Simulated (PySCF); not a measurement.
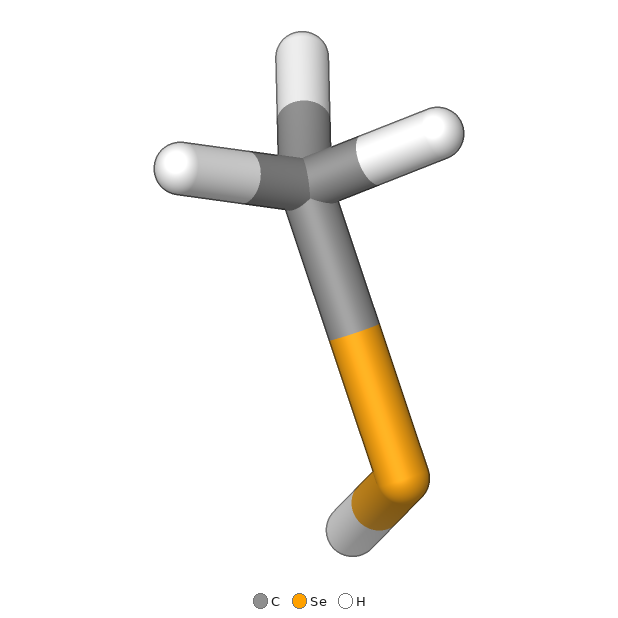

Geometry: a frame of a GFN2-xTB molecular-dynamics simulation, not a minimum. Level of theory: PBE0/def2-SVPD, gas phase (PySCF 2.14.0). Excitations: vertical, linear response.

Computed properties:

The species is CH₄Se (`C[SeH]`).
- dipole moment: 1.30 D
- HOMO energy (Kohn–Sham orbital): −6.52 eV
- LUMO energy (Kohn–Sham orbital): −0.39 eV
- HOMO–LUMO gap: 6.13 eV
- mean static polarisability: 44.8 bohr³
- lowest vertical singlet excitation: 4.59 eV
- its oscillator strength: 0.002
- brightest of the 5 lowest singlets: 6.54 eV
- its oscillator strength: 0.04

The TDDFT PBE0/def2-SVPD run behind this (6 atoms in its input) needed 8.8 s on one thread (processor not recorded).
